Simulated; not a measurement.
# NiS2: how the settings move a single-point run

How sensitive is a single-point run of NiS2 to its settings? A reference run comes first, then five runs with altered input. The cell is built on a prototype (CdCl2 type) and needn't be the phase found in nature.

Program: an electronic-structure code. Level of theory: reference: DFT, HSE06, plane waves, PAW. These are calculated values, not measurements.

2 further runs of the same task are left out: 1 for a known fault of the program, 1 that didn't finish.

### Step 1. The starting structure

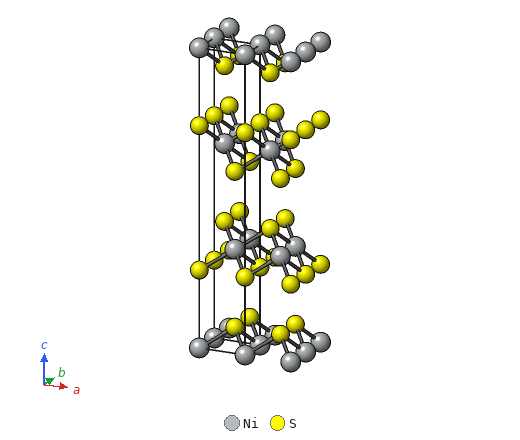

The starting structure, seen slightly off an axis (nickel light grey, sulfur yellow). 2×2×1 cells are drawn. Atoms on the faces are drawn again on the opposite ones. The cell drawn here is the conventional one.

Coordinates:

```cif
data_structure
_symmetry_space_group_name_H-M 'P 1'
_symmetry_Int_Tables_number 1
_cell_length_a 5.6446
_cell_length_b 5.6446
_cell_length_c 5.6446
_cell_angle_alpha 34.101
_cell_angle_beta 34.101
_cell_angle_gamma 34.101
_cell_volume 50.40
loop_
_atom_site_label
_atom_site_type_symbol
_atom_site_fract_x
_atom_site_fract_y
_atom_site_fract_z
_atom_site_occupancy
Ni1 Ni 0.00000 0.00000 0.00000 1
S1 S 0.25937 0.25937 0.25937 1
S2 S 0.74063 0.74063 0.74063 1
```

### Step 2. The reference run

The input, input.yaml:

```yaml
crystal:
  lattice:
    - [1.6550653282, 0.9555524128, 5.3112369122]
    - [-1.6550653282, 0.9555524128, 5.3112369122]
    - [0.0, -1.9111048255, 5.3112369122]
  atoms:
    - { symbol: Ni, position: [0.0, 0.0, 0.0] }
    - { symbol: S, position: [0.2593667116, 0.2593667116, 0.2593667116] }
    - { symbol: S, position: [0.7406332884, 0.7406332884, 0.7406332884] }
kpoints:
  mp_grid: { grid: [4, 4, 4] }
hamiltonian:
  xc: hse06
scf:
  occupations: { method: fermi_dirac, width: 0.02 }
  n_extra_bands: 4
output:
  forces: true
  stress: true
  eigenvalues: true
```

On the command line:

```console
dft run input.yaml --threads 4 --pin off --max-ram 3686MiB --backend cpu --events-out ev --progress --plain --runs-dir out
```

Output, shortened:

```text
Warning: output.stress: scf.convergence.dr2_threshold = 1e-7 eV (the SCF's general default) is looser than the 3e-10 eV advised for a printed stress (1e-10 eV for each atom of the cell: 3). What an SCF threshold leaves in a stress goes as its square root, and in the free energy as the [...]
Warning: output.stress: scf.exx.energy_threshold = 1e-6 eV is looser than the 3e-8 eV advised for a stress under a hybrid functional (1e-8 eV for each atom of the cell: 3). Every SCF of the exchange loop can meet its threshold on dr2 while the loop round them stops early: no threshold on [...]
Warning: RAYON_NUM_THREADS=4 ignored (pool sized by the plan → 4); use --threads N
[...]
scf.n_extra_bands = 4 over 15 filled bands (N_el = 30.0): the run solves 19 bands
[...]
Pseudopotentials: kind: paw
Pseudopotential: Ni, paw, valence charge 18, recommended cutoff 420 eV (normal), Ni.paw
Pseudopotential: S, paw, valence charge 6, recommended cutoff 420 eV (normal), S.paw
Functional definition: HSE06
[...]
Crystal: 3 atoms, lattice volume = 50.398 Å³
Basis set: ecut = 420 eV, 1019 PW (Γ), FFT grids on a1−a3, a2−a3, a3, exchange–correlation on 48×48×80 points (8 copies of the dense FFT grid, shifted against one another)
Bands: 19, of which v1, the nominal top of the filled ones, is band 15 counted from 1 (14 counted from 0)
Symmetry: 12 space group operations
Space group: R-3m (ITA 166), of the structure as read, at distance tolerance 3.7e-5 Å
k-points: 13 of 64
[...]
SCF iter   1: F=—  HF=-7644.492026 eV  |F-HF|=—  |Δ(HF+E_count)|=         —  Δρ=1.56e-2  dr2=9.63e-2  ethr=1.77e-3  ⟨swp⟩=10.2  Hψ=1202  notcnv=0
[...]
Frozen-core exchange: fock
[...]
SCF 2 stopped early in 7 iterations: F = -7643.437257 eV  dr2 = 6.84e-6
[...]
hybrid outer 1: dexx = +5.853e-2 eV, tail = 1.27e-4 eV
[...]
Frozen-core exchange: fock
[...]
hybrid outer 2: dexx = +1.467e-6 eV, tail = 1.42e-7 eV, Δε = 5.59e-3 eV (about 2.34e-4 eV left of the loop's levels), ΔF = 2.63e-3 eV/Å (tail 1.46e-3)
[...]
Frozen-core exchange: fock
[...]
SCF iter   4: F=-7643.437099 eV  HF=-7643.437099 eV  |F-HF|=2.38e-10  |Δ(HF+E_count)|=   1.17e-9  Δρ=9.46e-7  dr2=2.90e-10  ethr=1.07e-11  ⟨swp⟩=3.2  Hψ=485  notcnv=0  defer=3
[...]
hybrid outer 3: dexx = +6.423e-9 eV, tail = 7.64e-10 eV, Δε = 2.59e-4 eV (about 3.78e-5 eV left of the loop's levels), ΔF = 1.76e-5 eV/Å (tail 1.18e-4)
hybrid SCF converged: 3 outer / 17 inner (+10 warm-up), last move |dexx| = 6.42e-9 eV, tail = 7.64e-10 eV
Stability not checked: this state was not tested for a lower state beside it, because the functional holds exact exchange (a hybrid, or Hartree-Fock), whose exchange loop this test does not read (fock_operator; see scf.lower_state_search)
Free energy (F): -7643.437099 eV
Frozen-core exchange: fock
[...]
E sigma→0 (E₀):  -7643.436254 eV
Entropy (-TS):   -0.001691 eV (-0.564 meV/atom)
Fermi energy:    8.665284 eV
[...]
--- Forces (eV/Å), atoms counted from 1 ---
  atom   1  Ni     0.00000000     0.00000000    -0.00000000
  atom   2  S     -0.00000000     0.00000000     0.19621150
  atom   3  S      0.00000000    -0.00000000    -0.19621150
[...]
--- Stress (GPa, compression-positive) ---
       -0.511598      -0.000000       0.000000
       -0.000000      -0.511598       0.000000
        0.000000       0.000000      -0.047301
  P = ⅓ Tr σ = -0.3568 GPa (-3.568 kbar)
--- Band table (eV; the first three rows and the last of 13) ---
  k-point 0: bands = ["-102.1642", "-60.9409", "-60.9409", "-60.8459", "-8.6009", "-5.5647", "1.1059", "2.6707", "2.6707", "3.9926", "3.9926", "4.9644", "8.1389", "8.1389", "8.8521", "10.4634", "10.4634", "14.9311", "16.7482"]
[...]
```

It took 23 s on 4 threads of an x86-64 CPU, shared host; peak memory 0.8 GiB.

### Step 3. Changed: mp_grid.grid [6, 6, 6], xc r2scan

input.yaml: that of step 2 with these lines changed.

```diff
@@ -10,5 +10,5 @@
 kpoints:
-  mp_grid: { grid: [4, 4, 4] }
+  mp_grid: { grid: [6, 6, 6] }
 hamiltonian:
-  xc: hse06
+  xc: r2scan
 scf:
```

On the command line:

```console
dft run input.yaml --threads 4 --pin off --max-ram 3686MiB --backend cpu --events-out ev --progress --plain --runs-dir out
```

Output, shortened:

```text
Warning: RAYON_NUM_THREADS=4 ignored (pool sized by the plan → 4); use --threads N
[...]
scf.n_extra_bands = 4 over 15 filled bands (N_el = 30.0): the run solves 19 bands
[...]
[... 1 set-up line as earlier in the session ...]
Pseudopotential: Ni, paw, valence charge 18, recommended cutoff 500 eV (meta_gga), Ni.paw
Pseudopotential: S, paw, valence charge 6, recommended cutoff 500 eV (meta_gga), S.paw
Functional definition: r2SCAN
[...]
Crystal: 3 atoms, lattice volume = 50.398 Å³
Basis set: ecut = 500 eV, 1273 PW (Γ), FFT grids on a1−a3, a2−a3, a3, exchange–correlation on 100×100×180 points (64 copies of the dense FFT grid, shifted against one another)
Bands: 19, of which v1, the nominal top of the filled ones, is band 15 counted from 1 (14 counted from 0)
[... 2 set-up lines as earlier in the session ...]
k-points: 32 of 216
[...]
SCF iter   8: F=-7657.861277 eV  HF=-7657.861277 eV  |F-HF|=4.78e-10  |Δ(HF+E_count)|=   8.71e-9  Δρ=2.15e-6  dr2=1.85e-9  dr2_τ=1.63e-10  ethr=3.33e-10  ⟨swp⟩=5.6  Hψ=2892  notcnv=0
[...]
SCF converged after 8 iterations
Free energy (F): -7657.861277 eV
[...]
E sigma→0 (E₀):  -7657.860953 eV
Entropy (-TS):   -0.000648 eV (-0.216 meV/atom)
Fermi energy:    8.764956 eV
[...]
--- Forces (eV/Å), atoms counted from 1 ---
  atom   1  Ni     0.00000000     0.00000000     0.00000000
  atom   2  S     -0.00000000     0.00000000     0.04132026
  atom   3  S      0.00000000    -0.00000000    -0.04132026
[...]
--- Stress (GPa, compression-positive) ---
        1.369735      -0.000000       0.000000
       -0.000000       1.369735       0.000000
        0.000000       0.000000       1.647591
  P = ⅓ Tr σ = 1.4624 GPa (14.624 kbar)
--- Band table (eV; the first three rows and the last of 32) ---
  k-point 0: bands = ["-99.5614", "-58.4802", "-58.4802", "-58.4269", "-7.3942", "-4.5339", "2.1148", "3.6627", "3.6627", "5.4790", "5.4790", "6.3902", "8.3469", "8.3469", "8.8853", "10.2285", "10.2285", "14.8481", "16.7555"]
[...]
```

It took 3.6 s on 4 threads of an x86-64 CPU, shared host; peak memory 0.49 GiB.

Total energies don't compare across a change of functional; the pressure goes from -0.4 to 1.5 GPa and the largest force goes from 0.20 to 0.04 eV/Å. The k-point mesh changed too. Cost: 8 SCF cycles against 27, 3.6 s against 23 s.

### Step 4. Changing settings: exchange pbe, correlation pbe, coeff 0.15

input.yaml: that of step 2 with these lines changed.

```diff
@@ -12,3 +12,3 @@
 hamiltonian:
-  xc: hse06
+  xc: { exchange: pbe, correlation: pbe, exx: { coeff: 0.15 } }
 scf:
```

On the command line:

```console
dft run input.yaml --threads 4 --pin off --max-ram 3686MiB --backend cpu --events-out ev --progress --plain --runs-dir out
```

Output, shortened:

```text
Warning: output.stress: scf.convergence.dr2_threshold = 1e-7 eV (the SCF's general default) is looser than the 3e-10 eV advised for a printed stress (1e-10 eV for each atom of the cell: 3). What an SCF threshold leaves in a stress goes as its square root, and in the free energy as the [...]
Warning: output.stress: scf.exx.energy_threshold = 1e-6 eV is looser than the 3e-8 eV advised for a stress under a hybrid functional (1e-8 eV for each atom of the cell: 3). Every SCF of the exchange loop can meet its threshold on dr2 while the loop round them stops early: no threshold on [...]
Warning: RAYON_NUM_THREADS=4 ignored (pool sized by the plan → 4); use --threads N
[...]
scf.n_extra_bands = 4 over 15 filled bands (N_el = 30.0): the run solves 19 bands
[...]
[... 3 set-up lines as earlier in the session ...]
Functional definition: unnamed
[...]
Crystal: 3 atoms, lattice volume = 50.398 Å³
[...]
hybrid outer 4: dexx = +1.018e-10 eV, tail = 1.65e-10 eV, Δε = 2.72e-5 eV (about 4.10e-6 eV left of the loop's levels), ΔF = 2.88e-5 eV/Å (tail 4.45e-5)
hybrid SCF converged: 4 outer / 31 inner (+10 warm-up), last move |dexx| = 1.02e-10 eV, tail = 1.65e-10 eV
Stability not checked: this state was not tested for a lower state beside it, because the functional holds exact exchange (a hybrid, or Hartree-Fock), whose exchange loop this test does not read (fock_operator; see scf.lower_state_search)
Free energy (F): -7644.098470 eV
Frozen-core exchange: fock
[...]
E sigma→0 (E₀):  -7644.097625 eV
Entropy (-TS):   -0.001690 eV (-0.563 meV/atom)
Fermi energy:    8.762746 eV
[...]
--- Forces (eV/Å), atoms counted from 1 ---
  atom   1  Ni     0.00000000    -0.00000000    -0.00000000
  atom   2  S      0.00000000     0.00000000     0.11614863
  atom   3  S      0.00000000    -0.00000000    -0.11614863
[...]
--- Stress (GPa, compression-positive) ---
        1.169354      -0.000000       0.000000
       -0.000000       1.169354      -0.000000
        0.000000      -0.000000       0.424492
  P = ⅓ Tr σ = 0.9211 GPa (9.211 kbar)
--- Band table (eV; the first three rows and the last of 13) ---
  k-point 0: bands = ["-99.7889", "-59.2034", "-59.2034", "-59.1211", "-8.0391", "-5.1125", "1.4422", "3.0080", "3.0080", "4.5191", "4.5191", "5.4918", "8.1129", "8.1129", "9.0476", "10.5788", "10.5788", "14.9626", "16.7078"]
[...]
```

It took 26 s on 4 threads of an x86-64 CPU, shared host; peak memory 0.81 GiB.

A change of functional puts the total energy on another scale; the pressure goes from -0.4 to 0.9 GPa and the largest force goes from 0.20 to 0.12 eV/Å. At this fixed cell a higher pressure means that this functional prefers a larger volume than the reference.

### Step 5. Changed: exchange pbe, correlation pbe, coeff 0.5, omega 0.3

input.yaml: that of step 2 with these lines changed.

```diff
@@ -12,3 +12,3 @@
 hamiltonian:
-  xc: hse06
+  xc: { exchange: pbe, correlation: pbe, exx: { coeff: 0.5, omega: 0.3 } }
 scf:
```

On the command line:

```console
dft run input.yaml --threads 4 --pin off --max-ram 3686MiB --backend cpu --events-out ev --progress --plain --runs-dir out
```

Output, shortened:

```text
Warning: output.stress: scf.convergence.dr2_threshold = 1e-7 eV (the SCF's general default) is looser than the 3e-10 eV advised for a printed stress (1e-10 eV for each atom of the cell: 3). What an SCF threshold leaves in a stress goes as its square root, and in the free energy as the [...]
Warning: output.stress: scf.exx.energy_threshold = 1e-6 eV is looser than the 3e-8 eV advised for a stress under a hybrid functional (1e-8 eV for each atom of the cell: 3). Every SCF of the exchange loop can meet its threshold on dr2 while the loop round them stops early: no threshold on [...]
Warning: RAYON_NUM_THREADS=4 ignored (pool sized by the plan → 4); use --threads N
[...]
scf.n_extra_bands = 4 over 15 filled bands (N_el = 30.0): the run solves 19 bands
[...]
[... 4 set-up lines as earlier in the session ...]
[...]
Crystal: 3 atoms, lattice volume = 50.398 Å³
[...]
hybrid outer 3: dexx = +4.848e-7 eV, tail = 1.34e-8 eV, Δε = 2.17e-3 eV (about 1.40e-4 eV left of the loop's levels), ΔF = 3.05e-4 eV/Å (tail 4.57e-4)
hybrid SCF converged: 3 outer / 21 inner (+10 warm-up), last move |dexx| = 4.85e-7 eV, tail = 1.34e-8 eV
Stability not checked: this state was not tested for a lower state beside it, because the functional holds exact exchange (a hybrid, or Hartree-Fock), whose exchange loop this test does not read (fock_operator; see scf.lower_state_search)
Free energy (F): -7642.712638 eV
Frozen-core exchange: fock
[...]
E sigma→0 (E₀):  -7642.712496 eV
Entropy (-TS):   -0.000285 eV (-0.095 meV/atom)
Fermi energy:    8.665960 eV
[...]
--- Forces (eV/Å), atoms counted from 1 ---
  atom   1  Ni     0.00000000     0.00000000     0.00000000
  atom   2  S     -0.00000000     0.00000000     0.40973812
  atom   3  S      0.00000000    -0.00000000    -0.40973812
[...]
--- Stress (GPa, compression-positive) ---
       -4.220279      -0.000000       0.000000
       -0.000000      -4.220279       0.000000
        0.000000       0.000000      -0.383878
  P = ⅓ Tr σ = -2.9415 GPa (-29.415 kbar)
--- Band table (eV; the first three rows and the last of 13) ---
  k-point 0: bands = ["-108.5876", "-65.7238", "-65.7238", "-65.6261", "-10.2294", "-6.9393", "-0.2678", "0.9366", "0.9366", "2.7470", "2.7470", "3.3372", "7.8712", "7.8712", "8.6052", "10.5915", "10.5915", "15.1994", "17.1572"]
[...]
```

Run time: 26 s. Hardware: 4 threads of an x86-64 CPU, shared host; peak memory 0.8 GiB.

After a change of functional the difference of the totals has no physical meaning; the pressure goes from -0.4 to -2.9 GPa, a gap of 0.16 eV opens on the mesh and the largest force goes from 0.20 to 0.41 eV/Å. At this fixed cell a lower pressure means that this functional prefers a smaller volume than the reference.

### Step 6. Changed: q_mesh [1, 1, 1]

input.yaml: that of step 2 with these lines changed.

```diff
@@ -16,2 +16,3 @@
   n_extra_bands: 4
+  exx: { q_mesh: [1, 1, 1] }
 output:
```

On the command line:

```console
dft run input.yaml --threads 4 --pin off --max-ram 3686MiB --backend cpu --events-out ev --progress --plain --runs-dir out
```

Output, shortened:

```text
Warning: scf.exx.q_mesh [1, 1, 1] is not taken up, since a mesh coarser than the k-mesh can give wrong forces and states. The exchange is summed over the k-mesh [4, 4, 4], as with the key left out
Warning: output.stress: scf.convergence.dr2_threshold = 1e-7 eV (the SCF's general default) is looser than the 3e-10 eV advised for a printed stress (1e-10 eV for each atom of the cell: 3). What an SCF threshold leaves in a stress goes as its square root, and in the free energy as the [...]
Warning: output.stress: scf.exx.energy_threshold = 1e-6 eV is looser than the 3e-8 eV advised for a stress under a hybrid functional (1e-8 eV for each atom of the cell: 3). Every SCF of the exchange loop can meet its threshold on dr2 while the loop round them stops early: no threshold on [...]
Warning: RAYON_NUM_THREADS=4 ignored (pool sized by the plan → 4); use --threads N
[...]
scf.n_extra_bands = 4 over 15 filled bands (N_el = 30.0): the run solves 19 bands
[...]
[... 4 set-up lines as earlier in the session ...]
[...]
Crystal: 3 atoms, lattice volume = 50.398 Å³
[...]
hybrid outer 3: dexx = +6.423e-9 eV, tail = 7.64e-10 eV, Δε = 2.59e-4 eV (about 3.78e-5 eV left of the loop's levels), ΔF = 1.76e-5 eV/Å (tail 1.18e-4)
hybrid SCF converged: 3 outer / 17 inner (+10 warm-up), last move |dexx| = 6.42e-9 eV, tail = 7.64e-10 eV
Stability not checked: this state was not tested for a lower state beside it, because the functional holds exact exchange (a hybrid, or Hartree-Fock), whose exchange loop this test does not read (fock_operator; see scf.lower_state_search)
Free energy (F): -7643.437099 eV
Frozen-core exchange: fock
[...]
E sigma→0 (E₀):  -7643.436254 eV
Entropy (-TS):   -0.001691 eV (-0.564 meV/atom)
Fermi energy:    8.665284 eV
[...]
--- Forces (eV/Å), atoms counted from 1 ---
  atom   1  Ni     0.00000000     0.00000000    -0.00000000
  atom   2  S     -0.00000000     0.00000000     0.19621150
  atom   3  S      0.00000000    -0.00000000    -0.19621150
[...]
--- Stress (GPa, compression-positive) ---
       -0.511598      -0.000000       0.000000
       -0.000000      -0.511598       0.000000
        0.000000       0.000000      -0.047301
  P = ⅓ Tr σ = -0.3568 GPa (-3.568 kbar)
--- Band table (eV; the first three rows and the last of 13) ---
  k-point 0: bands = ["-102.1642", "-60.9409", "-60.9409", "-60.8459", "-8.6009", "-5.5647", "1.1059", "2.6707", "2.6707", "3.9926", "3.9926", "4.9644", "8.1389", "8.1389", "8.8521", "10.4634", "10.4634", "14.9311", "16.7482"]
[...]
```

Run time: 24 s. Hardware: 4 threads of an x86-64 CPU, shared host; peak memory 0.81 GiB.

The log says that the typed q mesh is not taken up, so this run repeats the reference.

### Step 7. Variant: occupations.method methfessel_paxton, occupations.width 0.5

input.yaml: that of step 2 with these lines changed.

```diff
@@ -14,3 +14,3 @@
 scf:
-  occupations: { method: fermi_dirac, width: 0.02 }
+  occupations: { method: methfessel_paxton, width: 0.5 }
   n_extra_bands: 4
```

On the command line:

```console
dft run input.yaml --threads 4 --pin off --max-ram 3686MiB --backend cpu --events-out ev --progress --plain --runs-dir out
```

Output, shortened:

```text
Warning: output.stress: scf.convergence.dr2_threshold = 1e-7 eV (the SCF's general default) is looser than the 3e-10 eV advised for a printed stress (1e-10 eV for each atom of the cell: 3). What an SCF threshold leaves in a stress goes as its square root, and in the free energy as the [...]
Warning: output.stress: scf.exx.energy_threshold = 1e-6 eV is looser than the 3e-8 eV advised for a stress under a hybrid functional (1e-8 eV for each atom of the cell: 3). Every SCF of the exchange loop can meet its threshold on dr2 while the loop round them stops early: no threshold on [...]
Warning: RAYON_NUM_THREADS=4 ignored (pool sized by the plan → 4); use --threads N
[...]
scf.n_extra_bands = 4 over 15 filled bands (N_el = 30.0): the run solves 19 bands
[...]
[... 4 set-up lines as earlier in the session ...]
[...]
Crystal: 3 atoms, lattice volume = 50.398 Å³
[...]
hybrid outer 5: dexx = +3.090e-8 eV, tail = 7.61e-9 eV, Δε = 7.97e-5 eV (about 2.56e-5 eV left of the loop's levels), ΔF = 1.67e-4 eV/Å (tail 4.42e-4)
hybrid SCF converged: 5 outer / 32 inner (+11 warm-up), last move |dexx| = 3.09e-8 eV, tail = 7.61e-9 eV
Stability not checked: this state was not tested for a lower state beside it, because the functional holds exact exchange (a hybrid, or Hartree-Fock), whose exchange loop this test does not read (fock_operator; see scf.lower_state_search)
Free energy (F): -7643.430616 eV
Frozen-core exchange: fock
[...]
E sigma→0 (E₀):  -7643.436434 eV
Entropy (-TS):   0.023270 eV (7.757 meV/atom)
Fermi energy:    8.494672 eV
[...]
--- Forces (eV/Å), atoms counted from 1 ---
  atom   1  Ni     0.00000000     0.00000000     0.00000000
  atom   2  S     -0.00000000     0.00000000     0.19783642
  atom   3  S      0.00000000    -0.00000000    -0.19783642
[...]
--- Stress (GPa, compression-positive) ---
       -0.538383      -0.000000       0.000000
       -0.000000      -0.538383       0.000000
        0.000000       0.000000      -0.047345
  P = ⅓ Tr σ = -0.3747 GPa (-3.747 kbar)
--- Band table (eV; the first three rows and the last of 13) ---
  k-point 0: bands = ["-102.1728", "-60.9488", "-60.9488", "-60.8550", "-8.6001", "-5.5636", "1.1048", "2.6664", "2.6664", "3.9865", "3.9865", "4.9585", "8.1401", "8.1401", "8.8468", "10.4615", "10.4615", "14.9313", "16.7488"]
[...]
```

Wall time 30 s (4 threads of an x86-64 CPU, shared host); peak memory 0.82 GiB.

Changing the smearing hardly moves the energy: -0.1 meV/atom. Cost: 43 SCF cycles against 27.

### Step 8. Side by side

| run | ending | energy change | pressure (GPa) | gap (eV) | force (eV/Å) | cycles | time |
| --- | --- | --- | --- | --- | --- | --- | --- |
| reference | converged | 0 | -0.4 | 0.00 | 0.20 | 27 | 23 s |
| 1: mp_grid.grid [6, 6, 6], xc r2scan | converged | not comparable | 1.5 | 0.00 | 0.04 | 8 | 3.6 s |
| 2: exchange pbe, correlation pbe, coeff 0.15 | converged | not comparable | 0.9 | 0.00 | 0.12 | 41 | 26 s |
| 3: exchange pbe, correlation pbe, coeff 0.5, omega 0.3 | converged | not comparable | -2.9 | 0.16 | 0.41 | 31 | 26 s |
| 4: q_mesh [1, 1, 1] | converged | - | -0.4 | 0.00 | 0.20 | 27 | 24 s |
| 5: occupations.method methfessel_paxton, occupations.width 0.5 | converged | -0.1 meV/atom (σ→0) | -0.4 | 0.00 | 0.20 | 43 | 30 s |

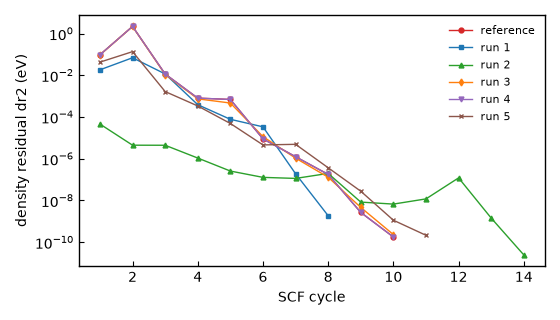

Residual by cycle in the longest SCF loop of each run; runs are numbered as in the table.

«occupations.method methfessel_paxton, occupations.width 0.5» moves the energy by -0.1 meV/atom. Of the variants the dearest is «occupations.method methfessel_paxton, occupations.width 0.5» (30 s), the cheapest «mp_grid.grid [6, 6, 6], xc r2scan» (3.6 s), on a shared host. The reference has no spin polarisation; with Ni present, a magnetic state may lie lower.
